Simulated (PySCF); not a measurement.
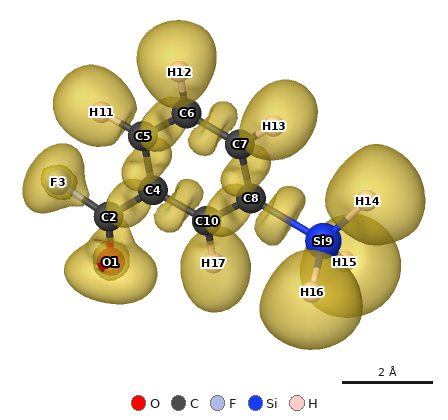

*C7H7FOSi (SMILES O=C(F)c1cccc([SiH3])c1). Isosurface of the ELF at 0.75 (yellow), seen at a tilt. Core shells and regions of very low density are left out.*

Geometry: GFN2-xTB.

Theory: PBE0/pcSseg-1, SCF density, gas phase, non-relativistic in PySCF 2.14.0.

```tsv
atom	x (Å)	y (Å)	z (Å)
O	-2.3217	-2.3533	1.1509
C	-2.4249	-1.2838	0.6508
F	-3.6831	-0.7816	0.4359
C	-1.3803	-0.3670	0.2024
C	-1.6779	0.8711	-0.3686
C	-0.6449	1.6930	-0.7750
C	0.6710	1.2880	-0.6177
C	0.9935	0.0558	-0.0530
Si	2.7889	-0.4997	0.1739
C	-0.0503	-0.7614	0.3548
H	-2.7053	1.1778	-0.4904
H	-0.8651	2.6528	-1.2182
H	1.4681	1.9416	-0.9422
H	3.6406	0.3567	-0.6528
H	2.8914	-1.8965	-0.2458
H	3.1422	-0.3556	1.5870
H	0.1508	-1.7257	0.7981
```

Where are the electrons localised?

The ELF exceeds this value in seven regions between bonded C–C atoms (shared pairs), one region between bonded C–Si atoms (shared pairs), seven regions around hydrogen nuclei, one region on F in which the atom's valence shell and bonds are merged and one region on O in which the atom's valence shell and bonds are merged. Along the contacts the grid gives the following. C–O (1.19 Å): the ELF peaks at about 0.85 between the atoms (a short, multiple covalent bond). C–F (1.37 Å): the ELF peaks at about 0.80 between the atoms (a polar covalent bond).

The PBE0/pcSseg-1 NMR shielding run behind this (17 atoms in its input) took 47 s on one thread of Intel Xeon Platinum 8488C, with a peak memory of 0.94 GiB. The host was shared, so the time is rough.
